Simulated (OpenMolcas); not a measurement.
MoOF3: single-point calculation (part 1 of 2)

System: MoOF3, multiplicity 4, SMILES [O]=[Mo]([F])([F])[F].
Method: NEVPT2/ANO-R1, sfX2C (OpenMolcas 26.06).

The geometry is that of the parent species in another charge or spin state. The geometry comes from this level: GFN2-xTB.

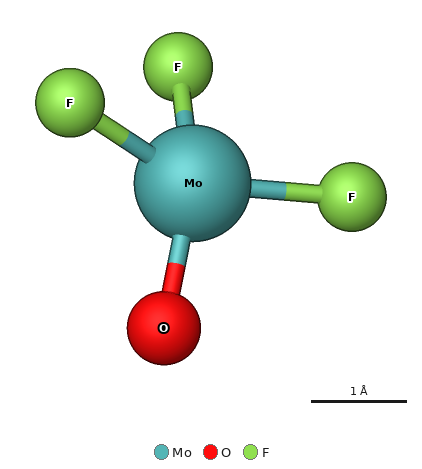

**Figure 1.** The structure as given in the input (ball-and-stick view, seen at a tilt). Sticks mark near contacts.

**Input**
```
* F3MoO NEVPT2

&GATEWAY
 Coord
 5
 angstrom
 Mo       0.049830      -0.085830       0.074350
 O        0.292730      -0.501820       1.626990
 F        1.613530       0.592350      -0.319120
 F       -0.636230       1.097680      -1.067890
 F       -1.319860      -1.102380      -0.314330
 Basis=ANO-R1
 Group=NoSym
 RICD

&SEWARD

&RASSCF
 FileOrb=$CurrDir/step2.RasOrb
 Spin=4
 Nactel=5 0 0
 Inactive=36
 Ras2=7
 OrbListing=Nothing

&CASPT2
 SC-NEVPT2
```

Command:
```bash
export MOLCAS_MEM=1860
pymolcas step8.input > step8.log
```

**Log**
```
--- Start Module: gateway ---

                                              &GATEWAY

                       available to each process: 1.9 GB of memory, 1 thread

++    Symmetry information:
      ---------------------

                    Character Table for C1

                             E
                    a        1  x, y, xy, Rz, z, xz, Ry, yz, Rx, I
--

++    Basis set information:
      ----------------------

      Basis set label: MO.ANO-R...6S4P3D1F.

      Electronic valence basis set:
      ------------------
      Associated Effective Charge  42.000000 au
      Associated Actual Charge     42.000000 au
      Nuclear Model: Finite nucleus - Gaussian distribution
        Gaussian exponent, Xi/bohr**(-2):  2.14585E+08

      Shell  nPrim  nBasis  Cartesian Spherical Contaminant
         s      23       6        X
         p      16       4        X
         d      12       3                 X
         f       6       1                 X

      Basis set label: O.ANO-R...3S2P1D.

      Electronic valence basis set:
      ------------------
      Associated Effective Charge   8.000000 au
      Associated Actual Charge      8.000000 au
      Nuclear Model: Finite nucleus - Gaussian distribution
        Gaussian exponent, Xi/bohr**(-2):  5.86314E+08

      Shell  nPrim  nBasis  Cartesian Spherical Contaminant
         s      13       3        X
         p       8       2        X
         d       4       1                 X

      Basis set label: F.ANO-R...3S2P1D.

      Electronic valence basis set:
      ------------------
      Associated Effective Charge   9.000000 au
      Associated Actual Charge      9.000000 au
      Nuclear Model: Finite nucleus - Gaussian distribution
        Gaussian exponent, Xi/bohr**(-2):  5.35469E+08

      Shell  nPrim  nBasis  Cartesian Spherical Contaminant
         s      13       3        X
         p       8       2        X
         d       4       1                 X
--

++    Molecular structure info:
      -------------------------

                    ************************************************
                    **** Cartesian Coordinates / bohr, angstrom ****
                    ************************************************

     Center  Label                x              y              z                     x              y              z
        1      MO1              0.094165      -0.162195       0.140501              0.049830      -0.085830       0.074350
        2      O2               0.553180      -0.948302       3.074566              0.292730      -0.501820       1.626990
        3      F3               3.049130       1.119379      -0.603049              1.613530       0.592350      -0.319120
        4      F4              -1.202300       2.074315      -2.018020             -0.636230       1.097680      -1.067890
        5      F5              -2.494174      -2.083196      -0.593998             -1.319860      -1.102380      -0.314330

                    ***************************************
                    *    InterNuclear Distances / bohr    *
                    ***************************************

               1 MO1           2 O2            3 F3            4 F4            5 F5
    1 MO1      0.000000
    2 O2       3.072034        0.000000
    3 F3       3.305619        4.902033        0.000000
    4 F4       3.367790        6.176759        4.581343        0.000000
    5 F5       3.305939        4.902316        6.401936        4.580576        0.000000

                    *******************************************
                    *    InterNuclear Distances / angstrom    *
                    *******************************************

               1 MO1           2 O2            3 F3            4 F4            5 F5
    1 MO1      0.000000
    2 O2       1.625650        0.000000
    3 F3       1.749258        2.594044        0.000000
    4 F4       1.782158        3.268600        2.424342        0.000000
    5 F5       1.749428        2.594194        3.387759        2.423936        0.000000
--

            Nuclear Potential Energy            539.35150296 au

--- Stop Module: gateway /rc=_RC_ALL_IS_WELL_ ---
--- Module gateway spent 5 seconds ---

--- Start Module: seward ---

                                              &SEWARD

                       available to each process: 1.9 GB of memory, 1 thread

               SEWARD will generate:
                  Multipole Moment integrals up to order  2
                  Kinetic Energy integrals
                  Nuclear Attraction integrals (finite nuclei - Gaussian type)
                  One-Electron Hamiltonian integrals
                  Velocity integrals
                  Relativistic X2C integrals
                  Orbital angular momentum around (  0.0338  -0.0582   0.0108 )
                  Velocity quadrupole around (  0.0338  -0.0582   0.0108 )
                  Atomic mean-field integrals
                  RI decomposed two-electron repulsion integrals stored Cholesky style
                   - acCD auxiliary basis
                   - CD Threshold:   1.00E-04

                   Integrals are discarded if absolute value <: 1.00E-14
                   Integral cutoff threshold is set to       <: 1.00E-16

            Nuclear Potential Energy            539.35150296 au

      Basis set specifications :
      Symmetry species         a
      Basis functions           96

--- Stop Module: seward /rc=_RC_ALL_IS_WELL_ ---
--- Module seward spent 5 seconds ---

--- Start Module: rasscf ---

                                              &RASSCF

                       available to each process: 1.9 GB of memory, 1 thread

      Header of the ONEINT file:
      --------------------------

      OrdInt status: non-squared

      Cartesian coordinates in angstrom:
      -----------------------------------------------------
      No.  Label        X            Y            Z
      -----------------------------------------------------
       1   MO1        0.04983000  -0.08583000   0.07435000
       2   O2         0.29273000  -0.50182000   1.62699000
       3   F3         1.61353000   0.59235000  -0.31912000
       4   F4        -0.63623000   1.09768000  -1.06789000
       5   F5        -1.31986000  -1.10238000  -0.31433000
      -----------------------------------------------------
      Nuclear repulsion energy =  539.35150296

++    Wave function specifications:
      -----------------------------

      Number of closed shell electrons          72
      Number of electrons in active shells       5
      Max number of holes in RAS1 space          0
      Max nr of electrons in RAS3 space          0
      Number of inactive orbitals               36
      Number of active orbitals                  7
      Number of secondary orbitals              53
      Spin quantum number                      1.5
      State symmetry                             1
--

++    Orbital specifications:
      -----------------------

      Symmetry species                           1
                                                 a
      Frozen orbitals                            0
      Inactive orbitals                         36
      Active orbitals                            7
      RAS1 orbitals                              0
      RAS2 orbitals                              7
      RAS3 orbitals                              0
      Secondary orbitals                        53
      Deleted orbitals                           0
      Number of basis functions                 96
--

++    CI expansion specifications:
      ----------------------------

      Number of CSFs                           224
      Number of determinants                   245
      Number of root(s) required                 1
      Root chosen for geometry opt.              1
      CI root used                               1

      highest root included in the CI            1
      max. size of the explicit Hamiltonian    200
--

++    Optimization specifications:
      ----------------------------

      RASSCF algorithm: LK RI/DF
      Maximum number of macro iterations       200
      Maximum number of SX iterations          100
      Threshold for RASSCF energy            1.000E-08
      Threshold for max MO rotation          1.000E-01
      Threshold for max BLB element          1.000E-04
      Level shift parameter                  5.000E-01
      Make Quasi-Newton update
--

      The MO-coefficients are taken from the file:
      step2.RasOrb
      Title: RASSCF average (pseudo-natural) orbitals

      Total molecular charge    0.00

      ************************************************************************************************************************
      *                                            Wave function control section                                             *
      ************************************************************************************************************************

                                         RASSCF iterations: Energy and convergence statistics
                                         ----------------------------------------------------

          iter iter root      energy       change     param      element    value   shift minimum  type update hh:mm:ss
 Nr of preliminary CI iterations:   3
      Total energies have been shifted. Add                -4000.00 au
        1   1   35    1  -419.79440323    0.00E+00  -1.43E-01*  20  72 1  2.20E-02*  0.35   0.00    SX    NO    0:00:00
        2   3   21    1  -419.80731895   -1.29E-02*  7.62E-02   28  41 1  7.23E-03*  0.33   0.00    SX    NO    0:00:00
        3   3   21    1  -419.81075476   -3.44E-03*  3.76E-02   38  51 1  7.77E-03*  0.33   0.00    SX    NO    0:00:00
        4   3   21    1  -419.81193244   -1.18E-03* -2.14E-02   38  51 1  6.08E-03*  0.33   0.00    SX    NO    0:00:00
        5   3   20    1  -419.81233580   -4.03E-04* -2.77E-02   38  51 1  4.60E-03*  0.33   2.50    LS   YES    0:00:00
        6   3   20    1  -419.81259946   -2.64E-04* -1.70E-02   38  56 1 -3.45E-03*  0.33   1.45    QN   YES    0:00:00
        7   3   19    1  -419.81269755   -9.81E-05* -1.62E-02   38  61 1 -1.55E-03*  0.33   1.58    QN   YES    0:00:00
        8   3   19    1  -419.81276013   -6.26E-05* -2.44E-02   38  48 1 -1.13E-03*  0.33   1.93    QN   YES    0:00:00
        9   3   18    1  -419.81283643   -7.63E-05* -3.54E-02   38  56 1  2.36E-03*  0.33   1.89    QN   YES    0:00:00
       10   3   19    1  -419.81292934   -9.29E-05* -4.79E-02   38  56 1  3.36E-03*  0.33   2.01    QN   YES    0:00:00
       11   3   20    1  -419.81303796   -1.09E-04* -4.72E-02   38  61 1  3.62E-03*  0.33   1.90    QN   YES    0:00:00
       12   3   20    1  -419.81313072   -9.28E-05*  3.22E-02   38  61 1  2.80E-03*  0.33   1.73    QN   YES    0:00:00
       13   3   20    1  -419.81319101   -6.03E-05* -1.22E-02   38  61 1  1.17E-03*  0.33   1.59    QN   YES    0:00:00
       14   3   19    1  -419.81322256   -3.16E-05* -1.00E-02   39  72 1 -6.78E-04*  0.33   1.38    QN   YES    0:00:00
       15   3   19    1  -419.81323555   -1.30E-05* -1.43E-02   38  61 1 -6.33E-04*  0.33   1.43    QN   YES    0:00:00
       16   3   18    1  -419.81324550   -9.95E-06* -1.66E-02   38  61 1 -5.67E-04*  0.33   1.33    QN   YES    0:00:00
       17   3   18    1  -419.81325391   -8.40E-06*  3.04E-02   38  72 1  4.44E-04*  0.33   1.76    QN   YES    0:00:00
       18   4   20    1  -419.81326524   -1.13E-05*  3.30E-02   35  48 1  5.49E-04*  0.33   1.56    QN   YES    0:00:00
       19   4   20    1  -419.81327619   -1.09E-05* -8.23E-02   39  72 1  6.18E-04*  0.33   2.50    QN   YES    0:00:00
       20   4   22    1  -419.81330951   -3.33E-05* -7.65E-02   38  61 1  8.39E-04*  0.33   2.50    LS   YES    0:00:00
       21   4   24    1  -419.81336358   -5.41E-05* -7.31E-02   40  57 1 -1.34E-03*  0.33   2.50    LS   YES    0:00:00
       22   4   24    1  -419.81343933   -7.58E-05* -1.08E-01*  40  57 1 -2.15E-03*  0.33   2.50    QN   YES    0:00:00
       23   4   23    1  -419.81332444    1.15E-04* -7.34E-02   40  57 1 -1.34E-03*  0.33  -0.50    LS   YES    0:00:00
       24   4   24    1  -419.81339463   -7.02E-05* -7.19E-02   40  57 1 -1.88E-03*  0.33   2.50    LS   YES    0:00:00
       25   4   24    1  -419.81349170   -9.71E-05*  1.09E-01*  40  57 1 -2.44E-03*  0.33   2.50    QN   YES    0:00:00
       26   4   24    1  -419.81332702    1.65E-04*  7.48E-02   40  57 1 -1.91E-03*  0.33  -0.50    LS   YES    0:00:00
       27   3   24    1  -419.81342861   -1.02E-04*  7.35E-02   40  57 1 -2.27E-03*  0.33   2.50    LS   YES    0:00:00
       28   4   24    1  -419.81356906   -1.40E-04*  1.15E-01*  40  57 1 -2.63E-03*  0.33   2.50    QN   YES    0:00:00
       29   4   24    1  -419.81333691    2.32E-04*  7.73E-02   40  57 1 -2.19E-03*  0.33  -0.50    LS   YES    0:00:00
       30   3   24    1  -419.81347658   -1.40E-04*  7.49E-02   40  57 1 -2.48E-03*  0.33   2.50    LS   YES    0:00:00
       31   3   24    1  -419.81366439   -1.88E-04*  1.21E-01*  40  57 1 -2.77E-03*  0.33   2.50    QN   YES    0:00:00
       32   4   25    1  -419.81335783    3.07E-04*  7.87E-02   40  57 1 -2.40E-03*  0.33  -0.50    LS   YES    0:00:00
       33   3   24    1  -419.81353729   -1.79E-04*  7.50E-02   40  57 1 -2.64E-03*  0.33   2.50    LS   YES    0:00:00
       34   3   23    1  -419.81376809   -2.31E-04*  1.36E-01*  40  57 1 -2.88E-03*  0.33   2.50    QN   YES    0:00:00
       35   4   24    1  -419.81340132    3.67E-04*  8.56E-02   40  57 1 -2.42E-03*  0.33  -0.50    LS   YES    0:00:00
       36   3   24    1  -419.81360637   -2.05E-04*  7.96E-02   40  57 1 -2.70E-03*  0.33   2.50    LS   YES    0:00:00
       37   3   23    1  -419.81385726   -2.51E-04*  1.48E-01*  40  57 1 -2.96E-03*  0.33   2.50    QN   YES    0:00:00
       38   4   24    1  -419.81344084    4.16E-04*  9.13E-02   40  57 1 -2.88E-03*  0.33  -0.50    LS   YES    0:00:00
       39   3   24    1  -419.81367110   -2.30E-04*  8.41E-02   40  57 1 -2.94E-03*  0.33   2.50    LS   YES    0:00:00
       40   3   23    1  -419.81394202   -2.71E-04*  1.43E-01*  40  57 1 -2.97E-03*  0.33   2.50    QN   YES    0:00:00
       41   4   24    1  -419.81361028    3.32E-04*  1.76E-01*  38  61 1  1.89E-03*  0.33  -0.50    QN   YES    0:00:00
       42   3   23    1  -419.81380864   -1.98E-04*  7.29E-02   40  57 1 -4.03E-03*  0.33   1.05    QN   YES    0:00:00
       43   3   24    1  -419.81375464    5.40E-05*  4.21E-02   40  57 1 -3.30E-03*  0.33  -0.50    SX   YES    0:00:00
       44   3   23    1  -419.81399352   -2.39E-04*  1.94E-01*  40  57 1 -2.31E-03*  0.33   2.50    QN   YES    0:00:00
       45   3   21    1  -419.81466978   -6.76E-04*  1.03E-01*  39  51 1  1.66E-03*  0.33   1.34    QN   YES    0:00:00
       46   3   20    1  -419.81495937   -2.90E-04* -3.82E-02   37  77 1 -1.66E-03*  0.33   1.09    QN   YES    0:00:00
       47   3   20    1  -419.81500290   -4.35E-05*  4.63E-02   37  77 1 -1.45E-03*  0.33   1.74    QN   YES    0:00:00
       48   3   19    1  -419.81502381   -2.09E-05* -3.76E-02   37  77 1 -9.07E-04*  0.33   1.22    QN   YES    0:00:00
```

The OpenMolcas run behind this (5 atoms in its input) needed 44 s of wall time on one thread of Arm Neoverse V1. The host was shared, so the time is rough.
